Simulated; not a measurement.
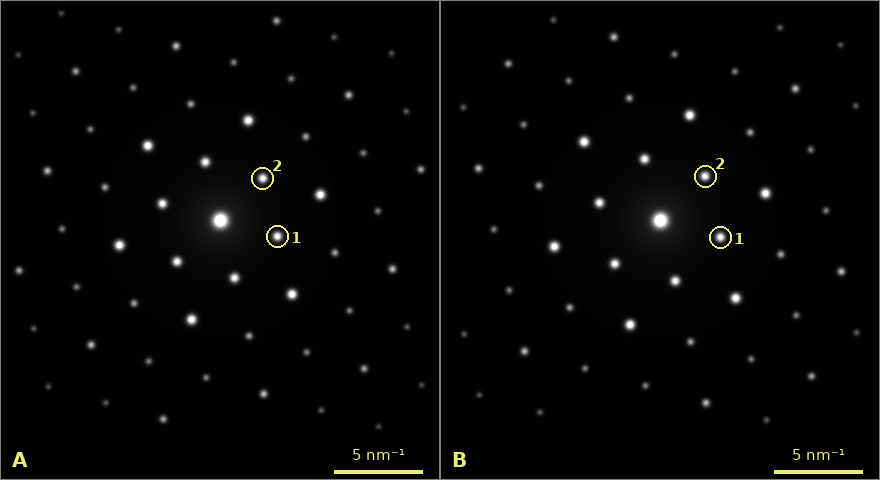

Kinematic electron diffraction patterns (200 kV, B = 0.5 Å², same scale) along [001] of the run's own cell, for the start and the end of one relaxation of Al2H3 with the program, DFT PBE, scalar-relativistic, plane waves, PAW. k mesh 12×12×8. The start is a generated model structure, and the relaxation ends in the nearest stationary point of its symmetry, not necessarily the ground state. Spot 1 is 0 -1 0 and spot 2 is 1 -1 0 in both.

Start structure:

```
Al H
1.0
     3.38555    0.00000    0.00000
    -1.69278    2.93197    0.00000
     0.00000    0.00000    4.50908
Al H
2 3
Direct
  0.33333 0.66667 0.23271
  0.66667 0.33333 0.76729
  0.00000 0.00000 0.00000
  0.33333 0.66667 0.64589
  0.66667 0.33333 0.35411
```

### Which pattern belongs to the start structure, and which to the relaxed one?

A is the start: its cell gives d(1) = 2.932 Å, d(2) = 2.932 Å and an angle of 60.0°. B is the relaxed structure, with d(1) = 2.789 Å (-4.9 %), d(2) = 2.789 Å (-4.9 %) and 60.0°.

### What did the relaxation do to the structure and the energy?

The volume changed by -1.0 % to 8.86 Å³ an atom; with the mean shift removed, the atoms moved by up to 0.05 Å relative to the cell; the space group stayed P-3m1 (No. 164); the free energy fell by 5.6 meV an atom. Relaxed cell: a = 3.220 Å, b = 3.220 Å, c = 4.931 Å, α = 90.00°, β = 90.00°, γ = 120.00°.

The PBE cell relaxation behind this (5 atoms in its input) took 58 s of wall time on one thread of Intel Xeon Platinum 8259CL (Skylake/Cascade Lake), with a peak memory of 0.42 GiB. Launch command: `dft run input.yaml --threads 1 --pin off --max-ram 2560MiB --backend cpu --events-out ev --progress --plain --runs-dir out`. The host was shared, and the program was a development build.
